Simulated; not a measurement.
# Σ3 (111) boundary in bcc Nb with Ti (substitutional): structure and resistance, part 2 of 2

How much does the Σ3 (111) boundary in bcc Nb with Ti (substitutional) reflect electrons?

unnamed code; plane-wave DFT, PBE, PAW files; relaxation of a bicrystal slab with its lowest layers held; PAW set soft_1 (the session's first sound run).

So far. Step 2 (Relaxing the bicrystal): The largest force component on a free atom ends at 0.014 eV/Å, under the tolerance of 0.03, after 13 steps.

### Step 3. Transmission across the boundary

This step: plane-wave DFT, PBE, PAW files; ballistic transport by layer matching (Landauer), zero bias; boundary relaxed in a short slab, bulk layers laid on; PAW set soft_1.

System of this step: Σ3 (111) boundary in bcc Nb with Ti (substitutional). The cell holds 44 atoms: 43 Nb and 1 Ti. Its edges and angles: a = 4.676 Å, b = 4.676 Å, c = 49.050 Å, α = 90.0°, β = 90.0°, γ = 120.0°. It derives from Nb. Regions: lower grain, 18 atoms (18 Nb); boundary, 11 atoms (10 Nb and 1 Ti); upper grain, 15 atoms (15 Nb). Vacuum lies along c.

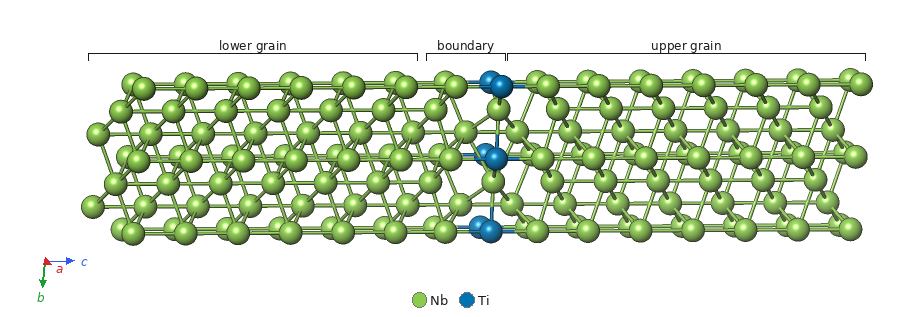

The cell of this step (niobium green, titanium blue). 1×2×1 cells are drawn. Some periodic images of atoms are drawn too.

input.yaml reads:

```yaml
crystal:
  lattice:
    - [4.6758143013, 0.0, 0.0]
    - [-2.3379071506, 4.0493739683, 0.0]
    - [0.0, 0.0, 49.0502017101]
  atoms:
    - { symbol: Nb, position: [-7.6666666665, -15.3333333332, 0.081549104] }
    - { symbol: Nb, position: [-7.3333333331, -14.6666666665, 0.1010076702] }
    - { symbol: Nb, position: [-6.9999999998, -13.9999999999, 0.1204662364] }
    - { symbol: Nb, position: [-6.6666666665, -13.3333333332, 0.1399248026] }
    - { symbol: Nb, position: [-6.3333333332, -12.6666666666, 0.1593833688] }
    - { symbol: Nb, position: [-5.9999999999, -11.9999999999, 0.178841935] }
    - { symbol: Nb, position: [-5.6666666665, -11.3333333332, 0.1983005012] }
    - { symbol: Nb, position: [-5.3333333332, -10.6666666666, 0.2177590674] }
    - { symbol: Nb, position: [-4.9999999999, -9.9999999999, 0.2372176337] }
    - { symbol: Nb, position: [-4.6666666666, -9.3333333333, 0.2566761999] }
    - { symbol: Nb, position: [-4.3333333332, -8.6666666666, 0.2761347661] }
    - { symbol: Nb, position: [-3.9999999999, -7.9999999999, 0.2955933323] }
    - { symbol: Nb, position: [-3.6666666666, -7.3333333333, 0.3150518985] }
    - { symbol: Nb, position: [-3.3333333333, -6.6666666666, 0.3345104647] }
    - { symbol: Nb, position: [-3.0, -6.0, 0.3539690309] }
    - { symbol: Nb, position: [-2.6666666666, -5.3333333333, 0.3734275971] }
    - { symbol: Nb, position: [-2.3333333333, -4.6666666667, 0.3928861633] }
    - { symbol: Nb, position: [-2.0, -4.0, 0.4123447295] }
    - { symbol: Nb, position: [0.3333333333, 0.6666666667, 0.4318032957] }
    - { symbol: Nb, position: [0.6666666667, 0.3333333333, 0.4510643272] }
    - { symbol: Nb, position: [0.0, 0.0, 0.4677883504] }
    - { symbol: Nb, position: [0.3333333333, 0.6666666667, 0.4904500112] }
    - { symbol: Nb, position: [0.6666666667, 0.3333333333, 0.5210759194] }
    - { symbol: Ti, position: [0.0, 0.0, 0.5185233825] }
    - { symbol: Nb, position: [0.3333333333, 0.6666666667, 0.5477253403] }
    - { symbol: Nb, position: [0.0, 0.0, 0.5701767731] }
    - { symbol: Nb, position: [0.6666666667, 0.3333333333, 0.5868921754] }
    - { symbol: Nb, position: [0.3333333333, 0.6666666667, 0.6066863815] }
    - { symbol: Nb, position: [0.0, 0.0, 0.6265724029] }
    - { symbol: Nb, position: [-2.3333333333, -4.6666666667, 0.6460309691] }
    - { symbol: Nb, position: [-2.6666666666, -5.3333333333, 0.6654895353] }
    - { symbol: Nb, position: [-3.0, -6.0, 0.6849481015] }
    - { symbol: Nb, position: [-3.3333333333, -6.6666666666, 0.7044066677] }
    - { symbol: Nb, position: [-3.6666666666, -7.3333333333, 0.7238652339] }
    - { symbol: Nb, position: [-3.9999999999, -8.0, 0.7433238001] }
    - { symbol: Nb, position: [-4.3333333333, -8.6666666666, 0.7627823663] }
    - { symbol: Nb, position: [-4.6666666666, -9.3333333333, 0.7822409326] }
    - { symbol: Nb, position: [-4.9999999999, -9.9999999999, 0.8016994988] }
    - { symbol: Nb, position: [-5.3333333332, -10.6666666666, 0.821158065] }
    - { symbol: Nb, position: [-5.6666666665, -11.3333333332, 0.8406166312] }
    - { symbol: Nb, position: [-5.9999999999, -11.9999999999, 0.8600751974] }
    - { symbol: Nb, position: [-6.3333333332, -12.6666666666, 0.8795337636] }
    - { symbol: Nb, position: [-6.6666666665, -13.3333333332, 0.8989923298] }
    - { symbol: Nb, position: [-6.9999999998, -13.9999999999, 0.918450896] }
kpoints:
  mp_grid: { grid: [6, 6, 1] }
hamiltonian:
  xc: pbe
  pseudopotentials: { kind: paw, paw: { folder: soft_1 } }
scf:
  occupations: { method: fermi_dirac, width: 0.1 }
output:
  transmission:
    leads: [[10, 11], [35, 36]]
    kmesh: [16, 16]
    e_range: [-0.1, 0.1]
    de: 0.05
  write_potential: true
  write_density: true
  volumetric_format: npy
  elf: true
```

Started as:

```sh
$ dft run input.yaml --threads 4 --pin off --max-ram 15360MiB --backend cpu --events-out ev --progress --plain --runs-dir out
```

Numbers of over 12 decimals in the logs are rounded to 6 here.

The program printed:

```text
[...]
Crystal: 44 atoms, lattice volume = 928.722 Å³
Basis set: ecut = 420 eV, 18193 PW (Γ)
Bands: 343, of which v1, the nominal top of the filled ones, is band 286 counted from 1 (285 counted from 0)
Symmetry: 6 space group operations
[...]
k-points: 7 of 36 (time reversal used)
[...]
SCF iter   1: F=—  HF=-198275.755263 eV  |F-HF|=—  |Δ(HF+E_count)|=         —  Δρ=8.89e-2  dr2=1.83e3  ethr=3.10e-3  ⟨swp⟩=7.6  Hψ=9144  notcnv=0
[...]
SCF iter  12: F=-198242.686273 eV  HF=-198242.686274 eV  |F-HF|=2.10e-8  |Δ(HF+E_count)|=   1.06e-8  Δρ=1.54e-6  dr2=4.40e-8  ethr=1.75e-11  ⟨swp⟩=17.1  Hψ=8701  notcnv=0
SCF 1 converged in 12 iterations: F = -198242.686273 eV  dr2 = 4.40e-8
[...]
transmission: 177 of 1770 steps passed
transmission: 354 of 1770 steps passed
[...]
transmission: 1770 of 1770 steps passed
WARN: The output density's exchange-correlation potential varies sharply where the density is thin. Do not read a vacuum level from v_tot or v_xc, or from such a field of the output density. On a cell that repeats whose density bears no net charge and no dipole along the vacuum's axis use v_es (v_loc + v_h of the components); under efield.dipole_correction with no amplitude use v_es + v_field, which holds any externa [...]
SCF converged after 12 iterations
Free energy (F): -198242.686273 eV
[...]
Internal energy: -198240.652406 eV  (E = F + TS)
E sigma→0 (E₀):  -198241.669340 eV
Entropy (-TS):   -2.033867 eV (-46.224 meV/atom)
Fermi energy:    14.667551 eV
[...]
--- Band table (eV; the first three rows and the last of 7) ---
  k-point 0: bands = [... 282 lower, 14.2837, 14.2837, 14.2906, 14.4388, 14.4388, 14.5311, 14.5311, 14.6707, ... 53 higher]
  k-point 1: bands = [... 282 lower, 14.5981, 14.6095, 14.6520, 14.6706, 14.6919, 14.6979, 14.7229, 14.7850, ... 53 higher]
  k-point 2: bands = [... 282 lower, 14.7030, 14.7623, 14.8266, 14.8465, 14.8894, 14.9327, 14.9481, 14.9879, ... 53 higher]
  k-point 6: bands = [... 282 lower, 14.4167, 14.4217, 14.4233, 14.4290, 14.4455, 14.4620, 14.5025, 14.5490, ... 53 higher]
--- Transmission ---
  basis      : 163 plane waves across, 59 finite elements along
  points     : 30, standing for a mesh of 16 x 16
  energies   : 5 from -0.100000 to 0.100000 eV about the Fermi level, 0.050000 eV apart; the leads are filled to 0.000000 eV, and channels, transmission and decay are at 0.000000 eV
  crystal 0  : Nb2, at the sites [10, 11], period 1.9089 Å, over 19.09 Å; its Hamiltonian steps by up to 8.8 meV
    offset         : up to 0.0000 Å between an atom of the period and one for which it stands
    channels       : 4.582031e0 a spin
    conductance    : none, the energies end too early or step too widely for 300 K: set another output.transmission.e_range or a lower de, or, where they end at an eighth of basis.ecutwfc, a higher one
[...]
channels       : 4.582031e0 a spin
[...]
junction   : crystal 0 to crystal 1, 13.07 to 36.94 Å
    transmission   : 2.124510e0 a spin
[...]
```

The job ended after 6.3 min (4 threads of Arm Neoverse V1, shared host; peak memory 6.5 GiB).

This step gave:

```yaml
free_energy: -198242.6863 eV
energy_at_zero_smearing: -198241.6693 eV
fermi_energy: 14.67 eV
cell_area: 18.93 Å²
transmission_per_spin_nearest_the_fermi_level: 2.125
open_channels_per_spin_nearest_the_fermi_level: 4.582
open_channels_per_spin_upper_lead: 4.582
step_of_the_lead_s_potential: 8.8 meV
step_of_the_upper_lead_s_potential: 12.5 meV
```

Per spin. Table of transmission, zone mean by energy, zero at the Fermi level:

```tsv
energy (eV)	transmission, zone mean
-0.1000	2.25
-0.0500	2.17
0.0000	2.12
0.0500	2.04
0.1000	1.97
```

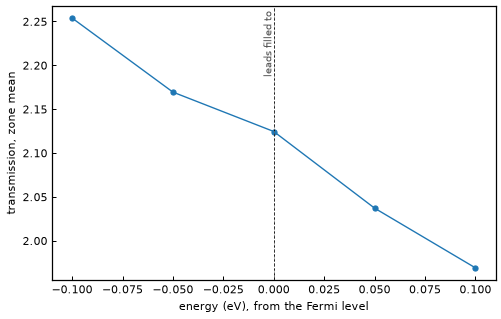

Transmission, zone mean against energy.

Per spin. Open channels, zone mean against energy, zero at the Fermi level:

```tsv
energy (eV)	lead	upper lead
-0.1000	5.05	5.00
-0.0500	4.65	4.65
0.0000	4.58	4.58
0.0500	4.30	4.32
0.1000	4.11	4.07
```

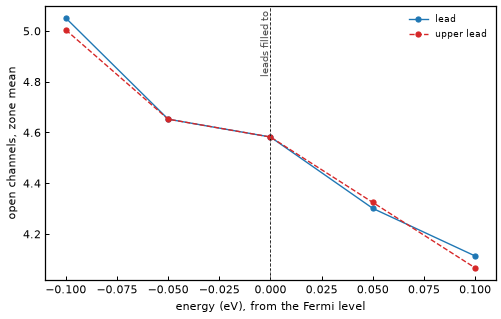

Open channels, zone mean against energy.

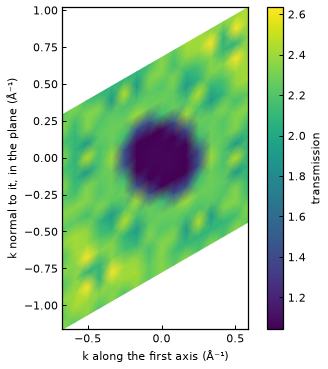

Transmission over k1 and k2. At 0.0000 eV from the Fermi level.

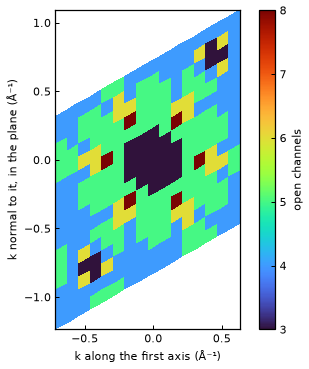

Open channels over k1 and k2. At 0.0000 eV from the Fermi level.

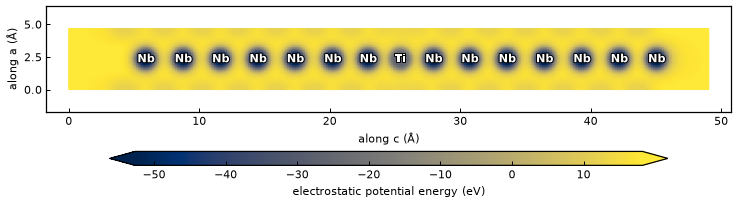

Electrostatic potential energy in the ca plane at fractional y = 0.000, with atoms of Nb and Ti within 0.2 Å of it. With pseudopotentials it is smooth inside the atoms' cores, unlike the true potential. The map starts off the cell's origin, so that atoms lie inside it.

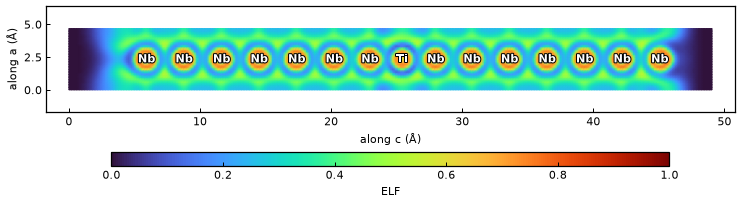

ELF in the ca plane at fractional y = 0.000, with atoms of Nb and Ti within 0.2 Å of it. It is the smooth field of the valence electrons, not physical close to the nuclei. The map starts off the cell's origin, so that atoms lie inside it.

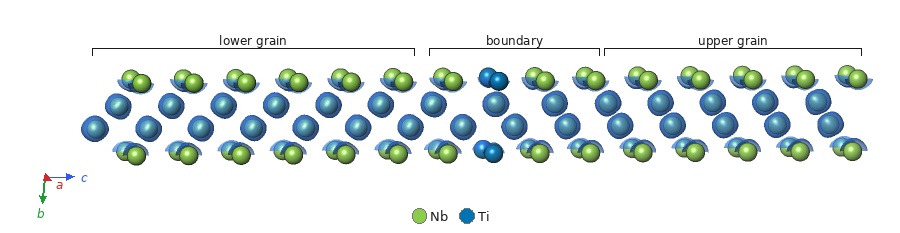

Surface of ELF = 0.7.

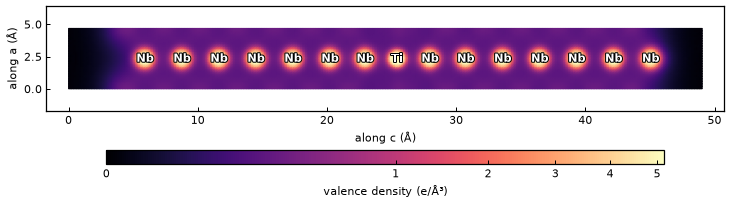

Valence density in the ca plane at fractional y = 0.000, with atoms of Nb and Ti within 0.2 Å of it. It is the smooth field of the valence electrons, not physical close to the nuclei. The map starts off the cell's origin, so that atoms lie inside it. The colour scale is stretched toward low values.

Over the solved energies the transmission per spin lies between 1.97 and 2.25, out of 4.54 channels of the lead on average (up to 5.05).

### Step 4. Specific resistance

This step: plane-wave DFT, PBE, PAW files; ballistic transport by layer matching (Landauer), zero bias; specific resistance of the boundary; PAW set soft_1.

This step gave:

```
area resistance                      : 0.6186 fΩ m²
T over the leads' mean channel count : 0.4657
```

Averaged over the energies near the Fermi level, 46.6 % of the channels pass, which makes 0.619 fΩ m².

By hand, with T and the leads' channels N averaged over the energies near the Fermi level: RA = A (h/2e²)(1/T − ½[1/N₁ + 1/N₂]) = 18.93×10⁻²⁰ m² × 12 906 Ω × (1/2.111 − ½[1/4.540 + 1/4.526]) = 0.619 fΩ m².

### Step 5. Results

```json
{
  "specific resistance of the boundary": "0.619 fΩ m²",
  "share of channels that pass": "0.466"
}
```

**Reading.** The boundary has a specific resistance of 0.62 fΩ m². The boundary reflects 53 % of the channels; 0.62 fΩ m² is 6.2×10⁻¹² Ω·cm². One Ti in 18.9 Å² of boundary is a high coverage. Each plane of this narrow cell holds one atom, so the solute fills a whole plane. One starting structure was relaxed; another shift or atom count at the boundary may lie lower.

[Logs are printed without paths, hosts, clocks, repeated set-up lines and the standing remarks that a program may print on its own settings, such as how far it seeks lower states.]

[Hosts, paths, dates, database ids (printed as entryN), source tags and the programs' standing remarks are cut or masked in the printed files.]
